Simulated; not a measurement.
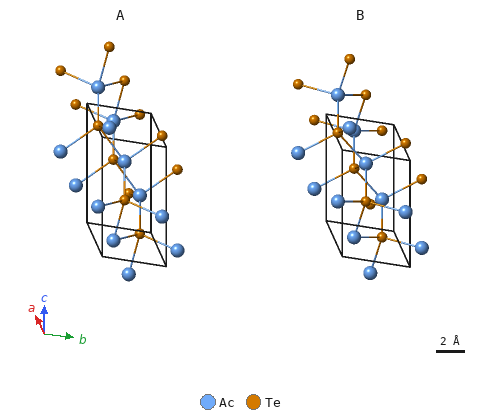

Two geometries of crystalline AcTe (built on the wurtzite type), drawn at one scale. One is the start of a relaxation, the other its converged end. Style: ball-and-stick. Shown: the cell of the calculation, repeated 2 × 1 × 1 with one cell outlined, from a free direction.

All numbers below come from DFT PBEsol, scalar-relativistic, plane waves, PAW. Settings: plane-wave cutoff 600 eV; k-point mesh 8 × 8 × 4; occupations gaussian; smearing width 0.05 eV; no spin polarisation; cell relaxed at fixed volume; force threshold 0.01 eV/Å; at most 40 steps.

Question: Which of the two is the end point?

Answer: Structure A is the relaxed one. Over 4 accepted moves (6 points after the start) the energy falls by 0.100 eV per cell of the calculation. Largest force component: 0.017 eV/Å at the start, 0.00048 eV/Å at the end. Pressure: 0.13 GPa at the start and −1.76 GPa at the end. The line search rejected the trial step at point 4 of the run. The SCF was repeated once at an unchanged geometry on a basis and grid sized afresh for the cell, which shifted the energy by 0.2 meV per cell of the calculation at most. The largest moves relative to the cell, 0.16 Å, are those of Ac and Te atoms. By element the largest moves are Ac 0.16 Å, Te 0.16 Å. The drawn cell changes at constant volume: a = b 5.069 → 4.790 Å (−5.5 %), c 8.942 → 10.012 Å (+12.0 %). Some distances before and after: Ac–Te 3.203 → 3.292 Å, Ac–Te 3.169 → 3.221 Å. Among the angles between lasting bonds that change: Ac–Te–Ac 104.6° → 93.4°, Te–Ac–Te 104.6° → 93.4°, Ac–Te–Ac 114.0° → 122.8°. The space group stays P6_3mc (No. 186).

Cost: a run of the PBEsol fixed-volume relaxation behind this (4 atoms in its input) took 1.9 min on 4 threads of Intel Xeon Platinum 8488C (Sapphire Rapids), with a peak memory of 1.2 GiB. Launch command: `dft run input.yaml --threads 4 --pin off --max-ram 8192MiB --backend cpu --events-out ev --progress --plain --runs-dir out`. The host was shared, so the time is rough. The program was a development build.
